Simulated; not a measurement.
# Bi3.2O66.1Te30.6 (186 atoms): melt and quench, part 6 of 6

Aim: cool Bi3.2O66.1Te30.6 (186 atoms) from the melt with forces from DFT, and see what structure freezes in.

Kohn-Sham DFT, r2SCAN+D3(BJ), PAW (set soft_2), plane waves.

The cell: 6 Bi, 123 O and 57 Te. The Brillouin zone is sampled at Γ only, in a cell whose shortest periodic width is 15 Å. No spin–orbit coupling is included.

So far, density (g/cm³): step 5 (distances and neighbours late in the run) 5.43; step 8 (distances and neighbours late in the run) 5.43; step 10 (local order after relaxation) 5.66.

### Step 12. Functional HSE06+D3(BJ) (420 eV) (continued)

Level of this step: Kohn-Sham DFT, HSE06+D3(BJ), PAW (set soft_2), plane waves.

Löwdin charges by element and coordination (they lack the spilled electrons, 0.073 e an atom on average):

```
element  coordination  atoms  mean charge (e)  spread   least    most
     Bi           all      6             1.54  0.0457    1.48    1.62
     Bi             4      3             1.50  0.0165    1.48    1.52
     Bi             5      3             1.57  0.0396    1.53    1.62
      O           all    123           -0.876  0.0793  -0.951  -0.436
      O             1      8           -0.928  0.0157  -0.946  -0.896
      O             2    105           -0.870  0.0838  -0.951  -0.436
      O             3     10           -0.894  0.0232  -0.924  -0.853
     Te           all     57             1.97   0.197    1.19    2.80
     Te             3     15             1.89   0.253    1.19    2.03
     Te             4     30             1.97   0.112    1.51    2.08
     Te             5      8             1.98   0.092    1.76    2.09
     Te             6      4             2.20   0.348    1.95    2.80
```

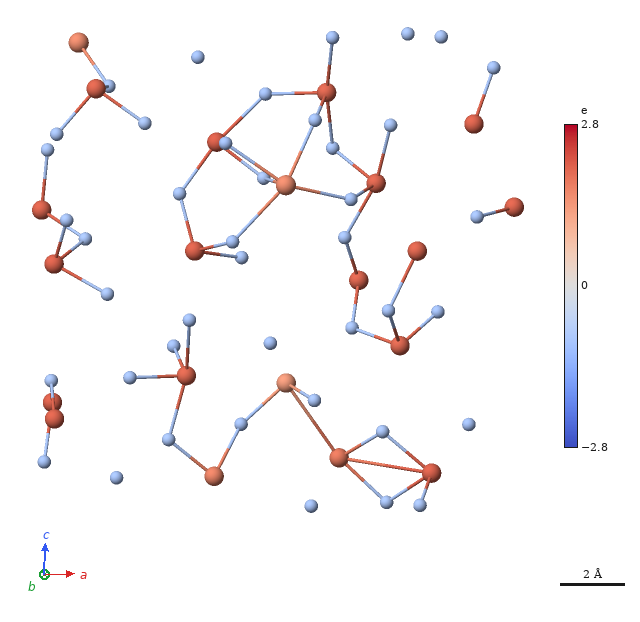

Atoms coloured by Löwdin charge. Drawn is a slice 4 Å thick, seen along the normal of the ac plane. Bonds to atoms that aren't drawn are left out.

States in the cell by windows of 1 eV, zero at the Fermi level; some projections on atomic orbitals stand beside the total:

```
from (eV)  to (eV)  total    O p  Te p  Te s  O s
      -18      -15    0.0    0.0   0.0   0.0  0.0
      -15      -14   18.3    6.2   0.5   9.9  1.4
      -14      -13   35.3   11.6   1.3  17.0  3.7
      -13      -12   31.0    9.8   1.6  13.0  4.1
      -12      -11   28.3    8.3   1.8  11.4  4.4
      -11      -10   11.0    3.0   0.8   3.9  1.7
      -10       -9   16.3    9.5   4.2   1.2  0.9
       -9       -8   71.2   45.5  20.5   1.6  2.1
       -8       -7   89.1   58.9  21.8   2.1  3.4
       -7       -6   83.3   59.5  15.8   1.9  3.2
       -6       -5  102.0   82.5  11.4   2.0  2.5
       -5       -4  156.4  140.1   7.5   2.6  1.5
       -4       -3  143.8  126.7   7.2   5.0  0.8
       -3       -2   69.6   49.6   8.8   7.7  0.5
       -2       -1    8.4    4.0   3.3   0.7  0.1
       -1        1    0.0    0.0   0.0   0.0  0.0
        1        2   15.0    2.7   8.7   0.7  1.3
        2        3   60.1   11.1  34.0   1.2  5.5
        3        4   72.3   15.5  39.4   1.7  5.2
        4        5   77.2   19.1  39.5   2.2  3.7
```

Between -26 and -18 eV lie 298 more states.

The stored curve holds about 1162 of the 1740 electrons; the rest, give or take the few that broadening carries across the Fermi level, lie in deeper levels below its range.

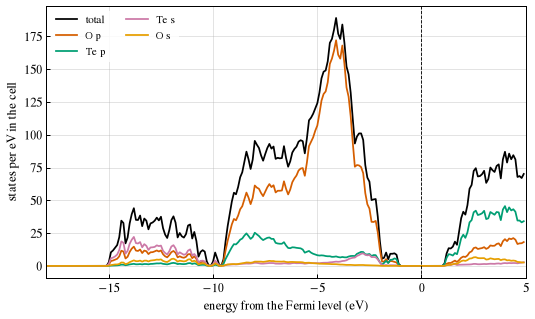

Total and projected density of states, with the broadening of the input.

Not all projections were asked for or kept, so they needn't add up to the total.

The levels nearest the highest filled one (over half full), pooled over k-points and spins:

```csv
level less the highest filled one (eV),occupation
-0.869,2
-0.851,2
-0.752,2
-0.468,2
-0.209,2
0,2
2.49,0
2.64,0
2.80,0
2.88,0
3.04,0
3.09,0
```

### Step 13. What came out

- mean temperature, second half (liquid at 1350 K): 1862 K
- temperature swing, second half (liquid at 1350 K): 70.41 K
- mean pressure, second half (liquid at 1350 K): 3.162 GPa
- slope of the conserved energy against time, by least squares (liquid at 1350 K): -1.554 meV/atom/ps
- mean temperature, second half (held at 300 K): 341.7 K
- temperature swing, second half (held at 300 K): 15.97 K
- slope of the conserved energy against time, by least squares (held at 300 K): -0.322 meV/atom/ps
- energy change in the relaxation (cell and atoms relaxed): -70.7 meV/atom
- r.m.s. displacement (cell and atoms relaxed): 0.947 Å
- largest displacement (cell and atoms relaxed): 3.677 Å
- free energy per atom: -2919.2488 eV/atom
- density: 5.659 g/cm³
- pressure: 0.01398 GPa
- r.m.s. force component: 0.01096 eV/Å
- gap (highest filled to lowest empty level): 1.915 eV
- wall time of the 8 DFT runs: 31 min

What this shows: Melting at 1800 K: by the end of the lags followed (0.10 ps), the least mobile element has a mean square displacement of 0.27 Å², too little over such short lags to show that the memory of the start is lost. Melting at 1800 K: the mean temperature of 2857 K lies well off the 1800 K of the input, so the thermostat hasn't yet brought the run to equilibrium. Liquid at 1350 K: by the end of the lags followed (0.09 ps), the least mobile element has a mean square displacement of 0.11 Å², too little over such short lags to show that the memory of the start is lost. Liquid at 1350 K: the potential energy still drifts by -17 meV/atom between the last two quarters, so the cell isn't at equilibrium and its averages are those of a relaxing fluid. Liquid at 1350 K: the mean temperature of 1862 K lies well off the 1350 K of the input, so the thermostat hasn't yet brought the run to equilibrium. Quench from 1350 to 300 K: the potential energy falls by 199 meV/atom from the first block (1376 K) to the last (528 K); harmonic vibrations alone would give 110 meV/atom, and the rest comes from structural change and anharmonicity.

Cell and atoms relaxed: the relaxation changed the energy by -70.7 meV/atom, and atoms moved by 0.95 Å r.m.s., 3.7 Å at most. The highest filled and lowest empty levels differ by 1.91 eV (at Γ alone); a semilocal functional narrows such gaps, while the missing spin–orbit coupling widens them for these heavy elements, so the errors pull opposite ways. In a disordered cell it changes from sample to sample, and tail or defect levels can set it. HSE06 at the same geometry puts the gap at 2.49 eV, a change of +0.58 eV.

**Limits.** The cell was cooled in DFT dynamics at 1944 K/ps, far faster than any laboratory quench, so it likely holds more defects and strain than a real glass. At the set density the liquid holds a mean pressure of 3.2 GPa, so this isn't the functional's own density for the liquid at that temperature.

Against the measurements quoted at the start:

```
          quantity    measured   this cell  difference                 method of the measurement
    density, glass  5.43 g/cm³  5.66 g/cm³      +4.2 %                     measured bulk density
optical gap, glass      2.4 eV     1.91 eV    -0.49 eV  optical absorption, Tauc plot (indirect)
```

The cell differs from the measured density by up to 4.2 %. The structures come from short DFT dynamics in a small cell, at a density set beforehand until any relaxation of the cell. An optical gap and a spacing of Kohn–Sham levels are different quantities.

Run times and hardware (SCF and DOS, Bi2Te19O41, 186 atoms, k-mesh 1×1×1), all on 1 × NVIDIA GB200 (shared by up to 2 runs) with 32 threads of Arm Neoverse V2, shared host:

| level | cutoff | wall time |
| --- | --- | --- |
| r2SCAN+D3(BJ) | 500 eV | 6 s |
| HSE06+D3(BJ) | 420 eV | 66 s |

[Logs are printed without paths, hosts, clocks, repeated set-up lines and the standing remarks that a program may print on its own settings, such as how far it seeks lower states.]

[Hosts, paths, dates, database ids (printed as entryN), source tags and the programs' standing remarks are cut or masked in the printed files.]
